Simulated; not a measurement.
Molecular dynamics of BNH$_{6}$O$_{2}$ (part 1 of 3)

The run: molecular dynamics of BNH$_{6}$O$_{2}$. Method and program: RHF/def2-SVP.

It belongs to a series of runs on one base structure; here: dynamics from the highest image of the converged band.

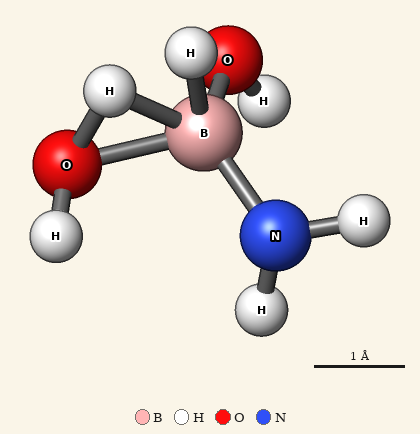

**Figure 1.** The structure as given in the input (ball-and-stick view, seen at a tilt).

**The input**
```yaml
crystal:
  periodic: [false, false, false]
  atoms:
    - { symbol: B, position_ang: [-0.12881, 0.190618, 0.095081] }
    - { symbol: H, position_ang: [-0.220763, -0.135023, 1.451396] }
    - { symbol: O, position_ang: [1.076135, -0.358814, -0.301717] }
    - { symbol: H, position_ang: [1.141469, -0.479109, -1.234957] }
    - { symbol: "N", position_ang: [-1.42118, -0.040843, -0.563937] }
    - { symbol: H, position_ang: [-1.633686, -1.001192, -0.760356] }
    - { symbol: H, position_ang: [-1.565238, 0.499761, -1.399012] }
    - { symbol: O, position_ang: [0.003622, 1.712295, 0.479438] }
    - { symbol: H, position_ang: [-0.828991, 2.156308, 0.391993] }
    - { symbol: H, position_ang: [-0.105358, 0.8804, 1.36357] }
basis:
  gaussian: { orbitals: def2-SVP }
hamiltonian:
  xc: hf
md:
  timestep: 0.5
  n_steps: 200
  ensemble: nve
  temperature: 100.0
  initial_velocities: maxwell_boltzmann
  seed: 10482
```

Launch command:
```bash
dft run input.yaml --threads 1 --pin off --max-ram 2048MiB --backend cpu --events-out ev --progress --plain --runs-dir out
```

**Log**
```
Engine: dft, x86_64-unknown-linux-gnu
Functional definition: HF
  exchange = exact_x
  correlation = 0
932 factors; integrals over basis functions are off by at most 4.7e-4 eV
mean field evaluation 1: about -6313.3161 eV, gradient 4.7e1 eV
mean field evaluation 2: about -6313.4623 eV, gradient 4.7e1 eV
mean field evaluation 4: about -6317.8835 eV, gradient 3.2e0 eV
mean field evaluation 8: about -6317.9255 eV, gradient 2.1e-4 eV
mean field -6317.92551612 eV, -232.1794802737 hartree, gradient 1.8e-5 eV, S^2 0.000000; 0 other end points of the search recorded, 0 dependent functions left out
the calculation of the forces begins
reference -6317.92551612 eV, -232.1794802737 hartree; 17, 17 occupied and 69, 69 virtual orbitals, 932 factors
md step     0: t =     0.00 fs  T =   100.0 K  F+E_penalty+E_count = -6317.92551612 eV  E_kin = 0.103408 eV  conserved = -6317.82210812 eV  (34 SCF iters)
these checks for a lower state are left out or cut short: starts, cluster_reference, orbital_swaps, neighbouring_geometries, increment
932 factors; integrals over basis functions are off by at most 4.8e-4 eV
mean field evaluation 16: about -6317.9200 eV, gradient 6.5e-3 eV
mean field -6317.92002264 eV, -232.1792783922 hartree, gradient 5.8e-5 eV, S^2 0.000000; 0 other end points of the search recorded, 0 dependent functions left out
the calculation of the forces begins
reference -6317.92002264 eV, -232.1792783922 hartree; 17, 17 occupied and 69, 69 virtual orbitals, 932 factors
md step     1: t =     0.50 fs  T =    94.9 K  F+E_penalty+E_count = -6317.92002264 eV  E_kin = 0.098084 eV  conserved = -6317.82193904 eV  (34 SCF iters)
[... from here on the SCF iterations and repeated set-up lines of each step are left out, up to the last step ...]
md step     2: t =     1.00 fs  T =    82.3 K  F+E_penalty+E_count = -6317.90657089 eV  E_kin = 0.085094 eV  conserved = -6317.82147697 eV  (34 SCF iters)
md step     3: t =     1.50 fs  T =    68.9 K  F+E_penalty+E_count = -6317.89226428 eV  E_kin = 0.071258 eV  conserved = -6317.82100676 eV  (34 SCF iters)
md step     4: t =     2.00 fs  T =    61.3 K  F+E_penalty+E_count = -6317.88425906 eV  E_kin = 0.063411 eV  conserved = -6317.82084787 eV  (34 SCF iters)
md step     5: t =     2.50 fs  T =    61.8 K  F+E_penalty+E_count = -6317.88499135 eV  E_kin = 0.063896 eV  conserved = -6317.82109541 eV  (34 SCF iters)
md step     6: t =     3.00 fs  T =    66.9 K  F+E_penalty+E_count = -6317.89074745 eV  E_kin = 0.069202 eV  conserved = -6317.82154558 eV  (33 SCF iters)
md step     7: t =     3.50 fs  T =    70.4 K  F+E_penalty+E_count = -6317.89465833 eV  E_kin = 0.072775 eV  conserved = -6317.82188303 eV  (34 SCF iters)
md step     8: t =     4.00 fs  T =    67.2 K  F+E_penalty+E_count = -6317.89144851 eV  E_kin = 0.069531 eV  conserved = -6317.82191715 eV  (34 SCF iters)
md step     9: t =     4.50 fs  T =    56.8 K  F+E_penalty+E_count = -6317.88044052 eV  E_kin = 0.058778 eV  conserved = -6317.82166278 eV  (34 SCF iters)
md step    10: t =     5.00 fs  T =    42.7 K  F+E_penalty+E_count = -6317.86545891 eV  E_kin = 0.044185 eV  conserved = -6317.82127371 eV  (34 SCF iters)
md step    11: t =     5.50 fs  T =    30.5 K  F+E_penalty+E_count = -6317.85250674 eV  E_kin = 0.031568 eV  conserved = -6317.82093862 eV  (34 SCF iters)
md step    12: t =     6.00 fs  T =    25.1 K  F+E_penalty+E_count = -6317.84679921 eV  E_kin = 0.025995 eV  conserved = -6317.82080453 eV  (27 SCF iters)
md step    13: t =     6.50 fs  T =    28.5 K  F+E_penalty+E_count = -6317.85042316 eV  E_kin = 0.029493 eV  conserved = -6317.82092979 eV  (27 SCF iters)
md step    14: t =     7.00 fs  T =    38.8 K  F+E_penalty+E_count = -6317.86142765 eV  E_kin = 0.040170 eV  conserved = -6317.82125741 eV  (34 SCF iters)
md step    15: t =     7.50 fs  T =    51.4 K  F+E_penalty+E_count = -6317.87476840 eV  E_kin = 0.053149 eV  conserved = -6317.82161893 eV  (34 SCF iters)
md step    16: t =     8.00 fs  T =    61.1 K  F+E_penalty+E_count = -6317.88498246 eV  E_kin = 0.063189 eV  conserved = -6317.82179308 eV  (34 SCF iters)
md step    17: t =     8.50 fs  T =    65.7 K  F+E_penalty+E_count = -6317.88958755 eV  E_kin = 0.067957 eV  conserved = -6317.82163012 eV  (34 SCF iters)
md step    18: t =     9.00 fs  T =    67.8 K  F+E_penalty+E_count = -6317.89127831 eV  E_kin = 0.070096 eV  conserved = -6317.82118200 eV  (34 SCF iters)
md step    19: t =     9.50 fs  T =    73.8 K  F+E_penalty+E_count = -6317.89702200 eV  E_kin = 0.076307 eV  conserved = -6317.82071489 eV  (34 SCF iters)
md step    20: t =    10.00 fs  T =    90.4 K  F+E_penalty+E_count = -6317.91401272 eV  E_kin = 0.093487 eV  conserved = -6317.82052554 eV  (35 SCF iters)
md step    21: t =    10.50 fs  T =   120.5 K  F+E_penalty+E_count = -6317.94525919 eV  E_kin = 0.124562 eV  conserved = -6317.82069706 eV  (34 SCF iters)
md step    22: t =    11.00 fs  T =   161.8 K  F+E_penalty+E_count = -6317.98834753 eV  E_kin = 0.167299 eV  conserved = -6317.82104807 eV  (34 SCF iters)
md step    23: t =    11.50 fs  T =   209.7 K  F+E_penalty+E_count = -6318.03813062 eV  E_kin = 0.216810 eV  conserved = -6317.82132022 eV  (34 SCF iters)
md step    24: t =    12.00 fs  T =   260.4 K  F+E_penalty+E_count = -6318.09067431 eV  E_kin = 0.269291 eV  conserved = -6317.82138379 eV  (33 SCF iters)
md step    25: t =    12.50 fs  T =   313.4 K  F+E_penalty+E_count = -6318.14540825 eV  E_kin = 0.324129 eV  conserved = -6317.82127975 eV  (33 SCF iters)
md step    26: t =    13.00 fs  T =   370.9 K  F+E_penalty+E_count = -6318.20470231 eV  E_kin = 0.383578 eV  conserved = -6317.82112419 eV  (33 SCF iters)
md step    27: t =    13.50 fs  T =   436.3 K  F+E_penalty+E_count = -6318.27216160 eV  E_kin = 0.451166 eV  conserved = -6317.82099551 eV  (33 SCF iters)
md step    28: t =    14.00 fs  T =   512.9 K  F+E_penalty+E_count = -6318.35128665 eV  E_kin = 0.530388 eV  conserved = -6317.82089835 eV  (33 SCF iters)
md step    29: t =    14.50 fs  T =   603.6 K  F+E_penalty+E_count = -6318.44504608 eV  E_kin = 0.624207 eV  conserved = -6317.82083901 eV  (33 SCF iters)
md step    30: t =    15.00 fs  T =   710.2 K  F+E_penalty+E_count = -6318.55536430 eV  E_kin = 0.734435 eV  conserved = -6317.82092920 eV  (33 SCF iters)
md step    31: t =    15.50 fs  T =   831.6 K  F+E_penalty+E_count = -6318.68129106 eV  E_kin = 0.859974 eV  conserved = -6317.82131717 eV  (32 SCF iters)
md step    32: t =    16.00 fs  T =   962.3 K  F+E_penalty+E_count = -6318.81704850 eV  E_kin = 0.995122 eV  conserved = -6317.82192670 eV  (32 SCF iters)
md step    33: t =    16.50 fs  T =  1093.8 K  F+E_penalty+E_count = -6318.95347531 eV  E_kin = 1.131083 eV  conserved = -6317.82239262 eV  (32 SCF iters)
md step    34: t =    17.00 fs  T =  1219.5 K  F+E_penalty+E_count = -6319.08345423 eV  E_kin = 1.261034 eV  conserved = -6317.82241999 eV  (33 SCF iters)
md step    35: t =    17.50 fs  T =  1338.5 K  F+E_penalty+E_count = -6319.20623985 eV  E_kin = 1.384123 eV  conserved = -6317.82211727 eV  (33 SCF iters)
md step    36: t =    18.00 fs  T =  1454.6 K  F+E_penalty+E_count = -6319.32603569 eV  E_kin = 1.504182 eV  conserved = -6317.82185397 eV  (33 SCF iters)
md step    37: t =    18.50 fs  T =  1571.3 K  F+E_penalty+E_count = -6319.44669488 eV  E_kin = 1.624817 eV  conserved = -6317.82187792 eV  (32 SCF iters)
md step    38: t =    19.00 fs  T =  1688.2 K  F+E_penalty+E_count = -6319.56794731 eV  E_kin = 1.745783 eV  conserved = -6317.82216439 eV  (33 SCF iters)
md step    39: t =    19.50 fs  T =  1801.6 K  F+E_penalty+E_count = -6319.68553663 eV  E_kin = 1.862981 eV  conserved = -6317.82255594 eV  (32 SCF iters)
md step    40: t =    20.00 fs  T =  1905.7 K  F+E_penalty+E_count = -6319.79351442 eV  E_kin = 1.970602 eV  conserved = -6317.82291258 eV  (33 SCF iters)
md step    41: t =    20.50 fs  T =  1995.4 K  F+E_penalty+E_count = -6319.88653188 eV  E_kin = 2.063418 eV  conserved = -6317.82311346 eV  (33 SCF iters)
md step    42: t =    21.00 fs  T =  2068.4 K  F+E_penalty+E_count = -6319.96187565 eV  E_kin = 2.138852 eV  conserved = -6317.82302339 eV  (36 SCF iters)
md step    43: t =    21.50 fs  T =  2126.4 K  F+E_penalty+E_count = -6320.02147240 eV  E_kin = 2.198880 eV  conserved = -6317.82259222 eV  (33 SCF iters)
md step    44: t =    22.00 fs  T =  2176.1 K  F+E_penalty+E_count = -6320.07228406 eV  E_kin = 2.250232 eV  conserved = -6317.82205204 eV  (33 SCF iters)
md step    45: t =    22.50 fs  T =  2224.9 K  F+E_penalty+E_count = -6320.12253750 eV  E_kin = 2.300675 eV  conserved = -6317.82186212 eV  (33 SCF iters)
md step    46: t =    23.00 fs  T =  2275.3 K  F+E_penalty+E_count = -6320.17504147 eV  E_kin = 2.352809 eV  conserved = -6317.82223288 eV  (33 SCF iters)
md step    47: t =    23.50 fs  T =  2322.4 K  F+E_penalty+E_count = -6320.22437387 eV  E_kin = 2.401580 eV  conserved = -6317.82279406 eV  (33 SCF iters)
md step    48: t =    24.00 fs  T =  2359.0 K  F+E_penalty+E_count = -6320.26234934 eV  E_kin = 2.439398 eV  conserved = -6317.82295142 eV  (32 SCF iters)
md step    49: t =    24.50 fs  T =  2383.0 K  F+E_penalty+E_count = -6320.28673065 eV  E_kin = 2.464255 eV  conserved = -6317.82247591 eV  (32 SCF iters)
md step    50: t =    25.00 fs  T =  2401.2 K  F+E_penalty+E_count = -6320.30471588 eV  E_kin = 2.483051 eV  conserved = -6317.82166447 eV  (32 SCF iters)
md step    51: t =    25.50 fs  T =  2424.9 K  F+E_penalty+E_count = -6320.32857954 eV  E_kin = 2.507521 eV  conserved = -6317.82105807 eV  (32 SCF iters)
md step    52: t =    26.00 fs  T =  2462.6 K  F+E_penalty+E_count = -6320.36752002 eV  E_kin = 2.546485 eV  conserved = -6317.82103524 eV  (33 SCF iters)
md step    53: t =    26.50 fs  T =  2514.6 K  F+E_penalty+E_count = -6320.42184869 eV  E_kin = 2.600265 eV  conserved = -6317.82158323 eV  (32 SCF iters)
md step    54: t =    27.00 fs  T =  2573.0 K  F+E_penalty+E_count = -6320.48304181 eV  E_kin = 2.660660 eV  conserved = -6317.82238184 eV  (35 SCF iters)
md step    55: t =    27.50 fs  T =  2626.0 K  F+E_penalty+E_count = -6320.53856914 eV  E_kin = 2.715519 eV  conserved = -6317.82304983 eV  (35 SCF iters)
md step    56: t =    28.00 fs  T =  2663.8 K  F+E_penalty+E_count = -6320.57792103 eV  E_kin = 2.754615 eV  conserved = -6317.82330600 eV  (35 SCF iters)
md step    57: t =    28.50 fs  T =  2682.6 K  F+E_penalty+E_count = -6320.59710880 eV  E_kin = 2.774054 eV  conserved = -6317.82305465 eV  (36 SCF iters)
md step    58: t =    29.00 fs  T =  2686.1 K  F+E_penalty+E_count = -6320.60009584 eV  E_kin = 2.777619 eV  conserved = -6317.82247669 eV  (36 SCF iters)
md step    59: t =    29.50 fs  T =  2682.3 K  F+E_penalty+E_count = -6320.59576594 eV  E_kin = 2.773726 eV  conserved = -6317.82204037 eV  (36 SCF iters)
md step    60: t =    30.00 fs  T =  2677.4 K  F+E_penalty+E_count = -6320.59077462 eV  E_kin = 2.768609 eV  conserved = -6317.82216575 eV  (36 SCF iters)
md step    61: t =    30.50 fs  T =  2669.7 K  F+E_penalty+E_count = -6320.58342985 eV  E_kin = 2.760662 eV  conserved = -6317.82276784 eV  (36 SCF iters)
md step    62: t =    31.00 fs  T =  2651.3 K  F+E_penalty+E_count = -6320.56494704 eV  E_kin = 2.741638 eV  conserved = -6317.82330874 eV  (36 SCF iters)
md step    63: t =    31.50 fs  T =  2614.9 K  F+E_penalty+E_count = -6320.52731112 eV  E_kin = 2.703999 eV  conserved = -6317.82331187 eV  (36 SCF iters)
md step    64: t =    32.00 fs  T =  2560.5 K  F+E_penalty+E_count = -6320.47047574 eV  E_kin = 2.647776 eV  conserved = -6317.82269984 eV  (59 SCF iters)
md step    65: t =    32.50 fs  T =  2496.9 K  F+E_penalty+E_count = -6320.40371402 eV  E_kin = 2.581958 eV  conserved = -6317.82175610 eV  (36 SCF iters)
md step    66: t =    33.00 fs  T =  2437.3 K  F+E_penalty+E_count = -6320.34131698 eV  E_kin = 2.520376 eV  conserved = -6317.82094113 eV  (32 SCF iters)
md step    67: t =    33.50 fs  T =  2393.3 K  F+E_penalty+E_count = -6320.29549736 eV  E_kin = 2.474835 eV  conserved = -6317.82066285 eV  (36 SCF iters)
md step    68: t =    34.00 fs  T =  2368.4 K  F+E_penalty+E_count = -6320.27019790 eV  E_kin = 2.449159 eV  conserved = -6317.82103920 eV  (36 SCF iters)
md step    69: t =    34.50 fs  T =  2357.3 K  F+E_penalty+E_count = -6320.25943907 eV  E_kin = 2.437646 eV  conserved = -6317.82179301 eV  (36 SCF iters)
md step    70: t =    35.00 fs  T =  2349.2 K  F+E_penalty+E_count = -6320.25162806 eV  E_kin = 2.429218 eV  conserved = -6317.82240979 eV  (36 SCF iters)
md step    71: t =    35.50 fs  T =  2335.4 K  F+E_penalty+E_count = -6320.23742987 eV  E_kin = 2.414980 eV  conserved = -6317.82244978 eV  (36 SCF iters)
md step    72: t =    36.00 fs  T =  2315.7 K  F+E_penalty+E_count = -6320.21642468 eV  E_kin = 2.394586 eV  conserved = -6317.82183833 eV  (36 SCF iters)
md step    73: t =    36.50 fs  T =  2298.8 K  F+E_penalty+E_count = -6320.19808371 eV  E_kin = 2.377097 eV  conserved = -6317.82098651 eV  (36 SCF iters)
md step    74: t =    37.00 fs  T =  2296.6 K  F+E_penalty+E_count = -6320.19542397 eV  E_kin = 2.374870 eV  conserved = -6317.82055355 eV  (36 SCF iters)
md step    75: t =    37.50 fs  T =  2315.4 K  F+E_penalty+E_count = -6320.21518474 eV  E_kin = 2.394300 eV  conserved = -6317.82088473 eV  (36 SCF iters)
md step    76: t =    38.00 fs  T =  2350.8 K  F+E_penalty+E_count = -6320.25266436 eV  E_kin = 2.430951 eV  conserved = -6317.82171369 eV  (36 SCF iters)
md step    77: t =    38.50 fs  T =  2391.4 K  F+E_penalty+E_count = -6320.29541796 eV  E_kin = 2.472919 eV  conserved = -6317.82249914 eV  (36 SCF iters)
md step    78: t =    39.00 fs  T =  2425.7 K  F+E_penalty+E_count = -6320.33125771 eV  E_kin = 2.508372 eV  conserved = -6317.82288528 eV  (36 SCF iters)
md step    79: t =    39.50 fs  T =  2447.7 K  F+E_penalty+E_count = -6320.35390179 eV  E_kin = 2.531103 eV  conserved = -6317.82279836 eV  (36 SCF iters)
md step    80: t =    40.00 fs  T =  2458.2 K  F+E_penalty+E_count = -6320.36436419 eV  E_kin = 2.542020 eV  conserved = -6317.82234403 eV  (36 SCF iters)
md step    81: t =    40.50 fs  T =  2463.6 K  F+E_penalty+E_count = -6320.36931741 eV  E_kin = 2.547555 eV  conserved = -6317.82176235 eV  (36 SCF iters)
md step    82: t =    41.00 fs  T =  2471.6 K  F+E_penalty+E_count = -6320.37724091 eV  E_kin = 2.555834 eV  conserved = -6317.82140695 eV  (36 SCF iters)
md step    83: t =    41.50 fs  T =  2486.7 K  F+E_penalty+E_count = -6320.39304880 eV  E_kin = 2.571477 eV  conserved = -6317.82157134 eV  (36 SCF iters)
md step    84: t =    42.00 fs  T =  2506.3 K  F+E_penalty+E_count = -6320.41392042 eV  E_kin = 2.591709 eV  conserved = -6317.82221134 eV  (36 SCF iters)
md step    85: t =    42.50 fs  T =  2521.4 K  F+E_penalty+E_count = -6320.43024174 eV  E_kin = 2.607370 eV  conserved = -6317.82287200 eV  (36 SCF iters)
md step    86: t =    43.00 fs  T =  2523.5 K  F+E_penalty+E_count = -6320.43246251 eV  E_kin = 2.609458 eV  conserved = -6317.82300478 eV  (36 SCF iters)
md step    87: t =    43.50 fs  T =  2511.0 K  F+E_penalty+E_count = -6320.41907126 eV  E_kin = 2.596609 eV  conserved = -6317.82246245 eV  (33 SCF iters)
md step    88: t =    44.00 fs  T =  2492.0 K  F+E_penalty+E_count = -6320.39859823 eV  E_kin = 2.576925 eV  conserved = -6317.82167291 eV  (33 SCF iters)
md step    89: t =    44.50 fs  T =  2477.6 K  F+E_penalty+E_count = -6320.38329009 eV  E_kin = 2.562057 eV  conserved = -6317.82123310 eV  (33 SCF iters)
md step    90: t =    45.00 fs  T =  2474.7 K  F+E_penalty+E_count = -6320.38037522 eV  E_kin = 2.559051 eV  conserved = -6317.82132391 eV  (32 SCF iters)
md step    91: t =    45.50 fs  T =  2482.9 K  F+E_penalty+E_count = -6320.38915431 eV  E_kin = 2.567486 eV  conserved = -6317.82166826 eV  (32 SCF iters)
```

Cost: the run behind this (10 atoms in its input) took 3.8 min of wall time on one thread of Intel Xeon Platinum 8488C (Sapphire Rapids), with a peak memory of 0.16 GiB. The host was shared with other jobs. The program was a development build.
